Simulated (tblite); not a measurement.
# C$_{4}$H$_{3}$N$_{2}$Si: geometry relaxation (part 1 of 2)

System: C$_{4}$H$_{3}$N$_{2}$Si, multiplicity 2.
Method: GFN2-xTB geometry optimisation, gas phase (tblite 0.8.0).

It belongs to a series of runs on one base structure; here: H removed from sp3 C.

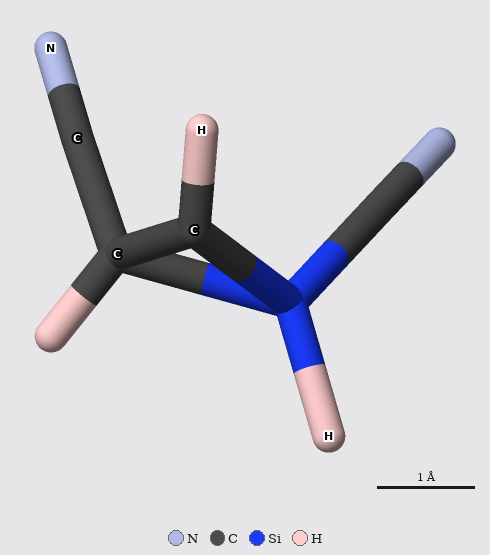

*The structure as given in the input (stick view, seen at a tilt).*

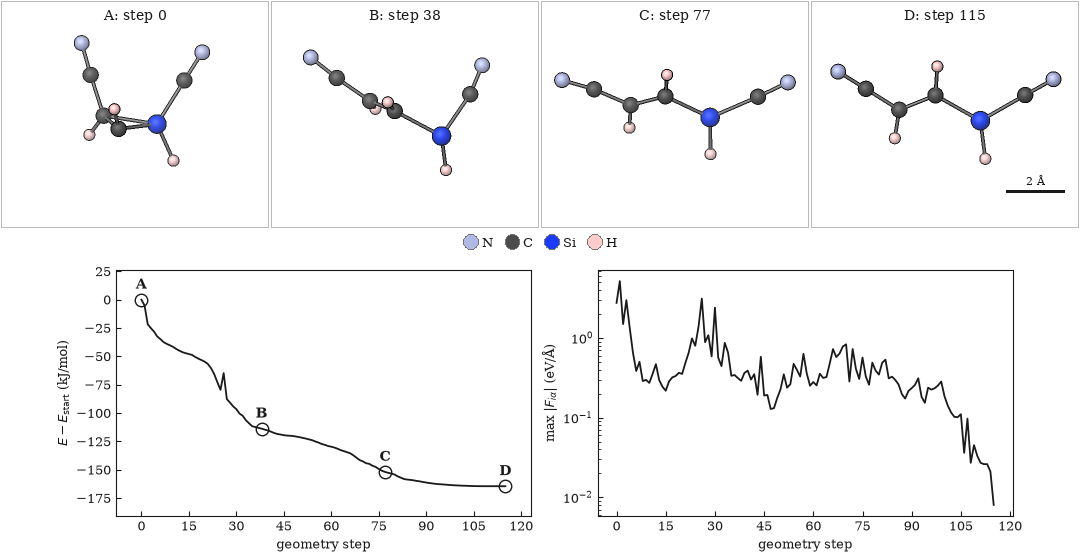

*Frames of the relaxation (ball-and-stick view, seen on its broad side) above the curves, on which the letters mark them (steps are counted from 0).*

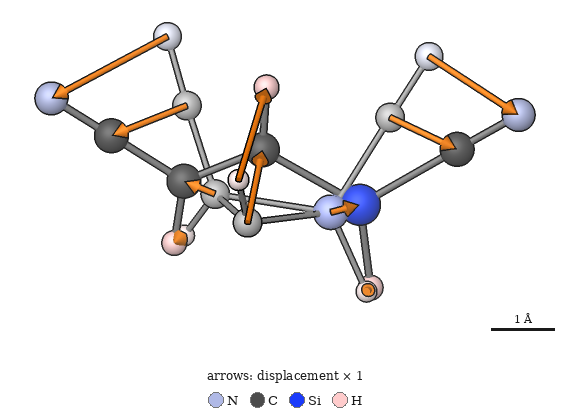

*Start (faint) and end (solid) with the displacements as orange arrows, at true length (ball-and-stick view, seen on its broad side). The two geometries are laid on each other by the best rigid fit.*

Over 115 geometry steps the energy falls by 164.5 kJ/mol. The largest force component goes from 2.8 to 0.008 eV/Å. The largest move after the best rigid fit is that of N1, 2.22 Å. By element the largest moves are N 2.22 Å, H 2.11 Å, C 1.57 Å, Si 0.50 Å. Among the contacts that change: C3–Si5 1.865 → 2.831 Å, C3–C4 1.492 → 1.366 Å, C2–C3 1.481 → 1.394 Å, Si5–C6 1.791 → 1.831 Å. Bonds break: C3–Si5 (1.86 → 2.83 Å). Among the angles that change: C3–C4–Si5 67.5° → 124.9°, C4–Si5–H10 114.5° → 128.0°, Si5–C4–H9 124.3° → 117.8°. (Atoms are counted from 1 in the order of the input.)

These pictures come from the run below.

## Input
```
{"job": {"kind": "relax", "xc": "GFN2-xTB", "basis": "xTB"}, "charge": 0, "multiplicity": 2}
N     -0.895200     2.214500    -1.258300
C     -0.987800     1.174200    -0.787300
C     -1.054500    -0.173200    -0.175300
C     -0.767500    -0.247100     1.287300
Si     0.569000    -0.972600     0.275400
C      1.983100    -0.015900    -0.265600
N      2.904500     0.604500    -0.593500
H     -1.728300    -0.855200    -0.683500
H     -0.692500     0.696500     1.808200
H      0.677900    -2.421100     0.370000
```

The first line tells a small driver script what to run in tblite; the rest is the geometry in Å.

Command:
```bash
OMP_NUM_THREADS=1 python <driver script> task.json out
```

## What the program printed
```
step      E/eV     max force
  0    -474.20636    3.163
  1    -474.25897    6.557
  2    -474.43045    1.673
  3    -474.46641    3.317
  4    -474.49850    1.488
  5    -474.54260    0.783
  6    -474.56627    0.416
  7    -474.59374    0.577
  8    -474.61000    0.367
  9    -474.62314    0.334
 10    -474.63763    0.327
 11    -474.65660    0.507
 12    -474.67240    0.655
 13    -474.68615    0.342
 14    -474.69551    0.264
 15    -474.70306    0.253
 16    -474.71093    0.325
 17    -474.72949    0.359
 18    -474.74532    0.448
 19    -474.75842    0.419
 20    -474.77281    0.416
 21    -474.79342    0.603
 22    -474.83181    0.862
 23    -474.88558    1.398
 24    -474.95994    1.077
 25    -475.02999    1.765
 26    -474.87690    3.491
 27    -475.11482    0.959
 28    -475.14705    1.316
 29    -475.18135    0.750
 30    -475.20621    2.750
 31    -475.24724    0.752
 32    -475.26638    0.563
 33    -475.30718    1.006
 34    -475.33546    0.709
 35    -475.36277    0.345
 36    -475.37022    0.448
 37    -475.37804    0.316
 38    -475.38477    0.330
 39    -475.39405    0.367
 40    -475.40161    0.472
 41    -475.41333    0.356
 42    -475.42496    0.418
 43    -475.43412    0.239
 44    -475.43867    0.718
 45    -475.44502    0.202
 46    -475.44787    0.216
 47    -475.45002    0.141
 48    -475.45244    0.141
 49    -475.45774    0.190
 50    -475.46297    0.355
 51    -475.46939    0.349
 52    -475.47576    0.363
 53    -475.48344    0.277
 54    -475.49080    0.564
 55    -475.50244    0.399
 56    -475.51246    0.330
 57    -475.52564    0.706
 58    -475.53282    0.428
 59    -475.54392    0.307
 60    -475.54988    0.289
 61    -475.55763    0.302
 62    -475.56867    0.415
 63    -475.58138    0.377
 64    -475.59058    0.393
 65    -475.60018    0.491
 66    -475.61003    0.774
 67    -475.62927    0.594
 68    -475.65104    0.640
 69    -475.67257    0.932
 70    -475.68435    0.837
 71    -475.70079    0.361
 72    -475.70666    0.725
 73    -475.72344    0.512
 74    -475.73415    0.350
 75    -475.75334    0.568
 76    -475.76916    0.350
 77    -475.78044    0.297
 78    -475.78858    0.587
 79    -475.79538    0.393
 80    -475.80426    0.350
 81    -475.82115    0.495
 82    -475.83316    0.610
 83    -475.84578    0.317
 84    -475.85009    0.326
 85    -475.85317    0.355
 86    -475.85704    0.261
 87    -475.86272    0.229
 88    -475.86671    0.191
 89    -475.87255    0.230
 90    -475.87723    0.289
 91    -475.88190    0.284
 92    -475.88577    0.326
 93    -475.88991    0.233
 94    -475.89203    0.191
 95    -475.89410    0.258
 96    -475.89628    0.251
 97    -475.89881    0.253
 98    -475.90098    0.269
 99    -475.90268    0.363
100    -475.90400    0.227
101    -475.90560    0.163
102    -475.90668    0.137
103    -475.90770    0.121
104    -475.90865    0.123
105    -475.90958    0.148
106    -475.91026    0.037
107    -475.91059    0.100
108    -475.91076    0.034
109    -475.91083    0.051
110    -475.91086    0.038
111    -475.91090    0.032
112    -475.91097    0.027
113    -475.91106    0.027
114    -475.91115    0.022
115    -475.91119    0.009
```

## Trajectory as extended XYZ (Å, eV, eV/Å), 21 of the 116 frames kept, from step=0 to step=115
```
10
Properties=species:S:1:pos:R:3:forces:R:3 step=0 energy=-474.20636
N    -0.8952    2.2145   -1.2583    0.0430  -0.1060   0.1160
C    -0.9878    1.1742   -0.7873   -0.5960  -1.8120   0.5920
C    -1.0545   -0.1732   -0.1753   -1.1460   2.7510  -1.0590
C    -0.7675   -0.2471    1.2873   -0.2430   0.1940  -0.3460
Si    0.5690   -0.9726    0.2754    0.5590  -2.1840   1.2390
C     1.9831   -0.0159   -0.2656    2.3490   1.2950  -0.8410
N     2.9045    0.6045   -0.5935   -0.9000  -0.5690   0.3350
H    -1.7283   -0.8552   -0.6835   -0.0220   0.1590   0.1470
H    -0.6925    0.6965    1.8082   -0.1180   0.0930   0.0950
H     0.6779   -2.4211    0.3700    0.0730   0.1790  -0.2780
10
Properties=species:S:1:pos:R:3:forces:R:3 step=6 energy=-474.56627
N    -0.8923    2.1959   -1.2474    0.0100   0.2880  -0.1670
C    -1.0424    1.1531   -0.7925   -0.2880   0.1450  -0.0500
C    -1.1073   -0.0962   -0.1855   -0.0590  -0.1640   0.0910
C    -0.7830   -0.2216    1.2408    0.0770  -0.0520  -0.0590
Si    0.6076   -1.0240    0.3672    0.1400   0.0790   0.3840
C     2.0337   -0.0236   -0.2790    0.0270  -0.2980   0.0910
N     2.9243    0.6246   -0.6012    0.0080   0.0380  -0.0340
H    -1.7244   -0.8368   -0.6747    0.0180  -0.0560  -0.0380
H    -0.6974    0.6948    1.8103   -0.0040   0.0940   0.0090
H     0.6900   -2.4614    0.3394    0.0710  -0.0750  -0.2280
10
Properties=species:S:1:pos:R:3:forces:R:3 step=12 energy=-474.67240
N    -0.9479    2.2447   -1.3038   -0.3780  -0.4680   0.2580
C    -1.2097    1.2380   -0.7936    0.1690   0.1620  -0.0690
C    -1.2420   -0.0052   -0.1668   -0.0530  -0.1270   0.1560
C    -0.7449   -0.1858    1.1661   -0.2160   0.2880  -0.3260
Si    0.7541   -1.0804    0.6434   -0.1630  -0.3140  -0.1190
C     2.1265   -0.1836   -0.2122    0.2070   0.3410  -0.0250
N     2.8827    0.5895   -0.6125   -0.0570  -0.2770   0.0410
H    -1.6647   -0.8640   -0.6996    0.3410   0.4360   0.0190
H    -0.6969    0.7162    1.7792    0.1470  -0.1300  -0.1010
H     0.7516   -2.4648    0.1772    0.0030   0.0890   0.1660
10
Properties=species:S:1:pos:R:3:forces:R:3 step=17 energy=-474.72949
N    -1.0543    2.2496   -1.3087   -0.1040   0.3190  -0.1280
C    -1.2468    1.2479   -0.7762   -0.2470   0.2030  -0.0080
C    -1.2739    0.0216   -0.1470    0.2420  -0.1330  -0.0950
C    -0.7481   -0.1633    1.1375    0.1640  -0.1920   0.1630
Si    0.7537   -1.1169    0.6867    0.1310  -0.0100  -0.1210
C     2.1305   -0.1904   -0.1644   -0.0030   0.0740  -0.1100
N     2.9000    0.5355   -0.6243   -0.1460  -0.2610   0.1960
H    -1.5676   -0.8204   -0.7501   -0.0160  -0.1520  -0.1400
H    -0.6486    0.7207    1.7536    0.0080   0.1180   0.0780
H     0.7640   -2.4798    0.1704   -0.0300   0.0340   0.1640
10
Properties=species:S:1:pos:R:3:forces:R:3 step=23 energy=-474.88558
N    -1.5801    2.4052   -1.3318   -0.3450  -0.9840   0.9310
C    -1.5550    1.4162   -0.7288    0.7940  -0.4200  -0.5310
C    -1.1473    0.1269   -0.2175   -0.6640   0.4800  -0.3180
C    -0.6453   -0.1116    1.0209    0.6290   0.6380  -0.5720
Si    0.8480   -1.2509    0.8552   -0.3820  -0.1000   0.4330
C     2.0986   -0.3144   -0.0901   -0.1200  -0.2550   0.1340
N     2.9647    0.2724   -0.5572    0.5950   0.4670  -0.3510
H    -1.2325   -0.7174   -0.9339   -0.0050   0.8220   0.3230
H    -0.5317    0.7420    1.7000   -0.3530  -0.3430  -0.0950
H     0.7894   -2.5638    0.2607   -0.1480  -0.3040   0.0460
10
Properties=species:S:1:pos:R:3:forces:R:3 step=29 energy=-475.18135
N    -1.9256    2.4358   -1.2447   -0.0670  -0.4160   0.3420
C    -1.6548    1.4337   -0.7468   -0.0640   0.2920  -0.1280
C    -1.1194    0.2207   -0.2801    0.2950  -0.5860  -0.3630
C    -0.4874   -0.0086    0.8747    0.0780   0.1730   0.2560
Si    0.8727   -1.3205    0.9593   -0.1100   0.0130  -0.3250
C     2.1274   -0.4079   -0.0473    0.0640  -0.2780   0.4710
N     3.0095    0.1488   -0.5259    0.2360   0.2290  -0.2790
H    -1.0580   -0.5773   -1.0279   -0.2000   0.3970  -0.0800
H    -0.5276    0.7255    1.6708   -0.0430   0.1240  -0.0570
H     0.7719   -2.6455    0.3455   -0.1900   0.0530   0.1630
10
Properties=species:S:1:pos:R:3:forces:R:3 step=34 energy=-475.33546
N    -2.2476    2.4049   -1.0984    0.1710  -0.5470   0.3080
C    -1.7473    1.4357   -0.7254   -0.2040   0.4600  -0.1370
C    -1.0252    0.2784   -0.3766    0.1310  -0.0070   0.0210
C    -0.3818    0.0803    0.7838    0.0090  -0.4720   0.0560
Si    0.8666   -1.3580    0.9443   -0.2680   0.6560   0.0180
C     2.2405   -0.5104    0.0621    0.3470  -0.0160  -0.1730
N     3.0546    0.0553   -0.5261   -0.0850  -0.1080   0.1880
H    -0.9186   -0.4236   -1.2008   -0.0190   0.0670   0.0800
H    -0.5160    0.7659    1.6200    0.0450   0.0040  -0.3140
H     0.6835   -2.7239    0.4946   -0.1270  -0.0380  -0.0470
10
Properties=species:S:1:pos:R:3:forces:R:3 step=40 energy=-475.40161
N    -2.4234    2.3620   -0.9670    0.2170  -0.3880   0.1580
C    -1.7993    1.4311   -0.7037   -0.1760   0.2530   0.0210
C    -0.9933    0.3067   -0.4325    0.0050   0.1220  -0.1970
C    -0.3504    0.0831    0.7181   -0.0910   0.0480   0.0200
Si    0.8661   -1.3246    0.9512    0.0900   0.0560  -0.0450
C     2.3284   -0.5981    0.1029   -0.0160   0.0580  -0.0880
N     3.1230   -0.0137   -0.4912    0.1410  -0.1070   0.1160
H    -0.8416   -0.3346   -1.2850   -0.0890  -0.1950  -0.1680
H    -0.4979    0.7921    1.5149   -0.0320   0.1580   0.2180
H     0.5972   -2.6993    0.5698   -0.0490  -0.0050  -0.0350
```

Run time: the GFN2-xTB geometry optimisation behind this (10 atoms in its input) took 0.52 s on one thread of Arm Neoverse V2, with a peak memory of 0.18 GiB. The host was shared, so the time is rough.
